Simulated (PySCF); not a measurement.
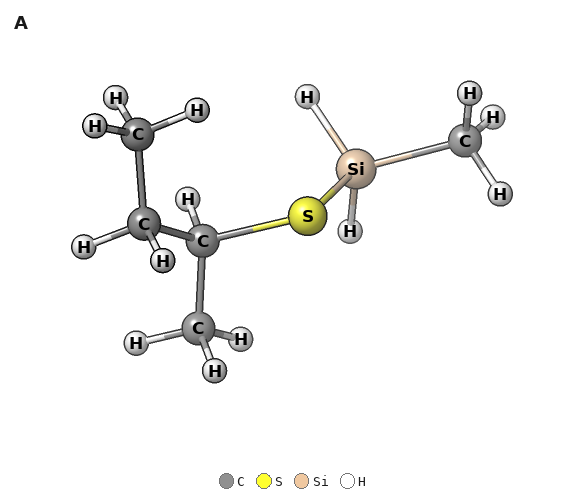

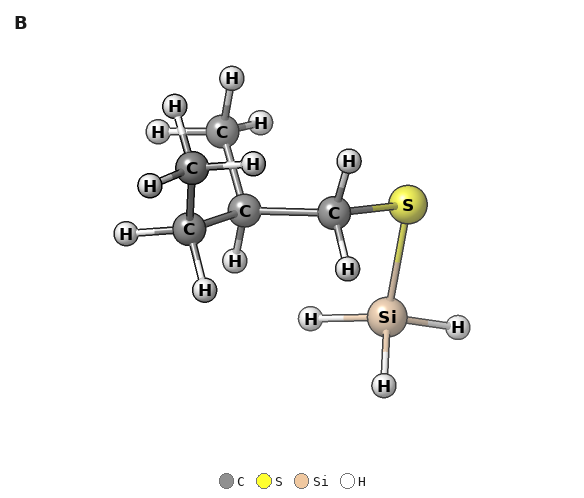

Atoms fade into the background with distance from the viewer. Computed geometry: PBE0-D3(BJ)/def2-SVP optimisation. No frequency run is at hand to confirm it as a minimum.

**Are A and B the same structure? If not, how do they differ?**

No. They are constitutional isomers of C5H14SSi: A is CC[C@H](C)S[SiH2]C, B is CC[C@@H](C)CS[SiH3]

Cost: of two timed runs behind this (PBE0-D3(BJ)/def2-SVP geometry optimisation; inputs of 21 atoms), the shorter took 4.3 min of wall time and the longer 6 min, on one thread of Intel Xeon at 2.5 GHz. The hosts were shared with other jobs.
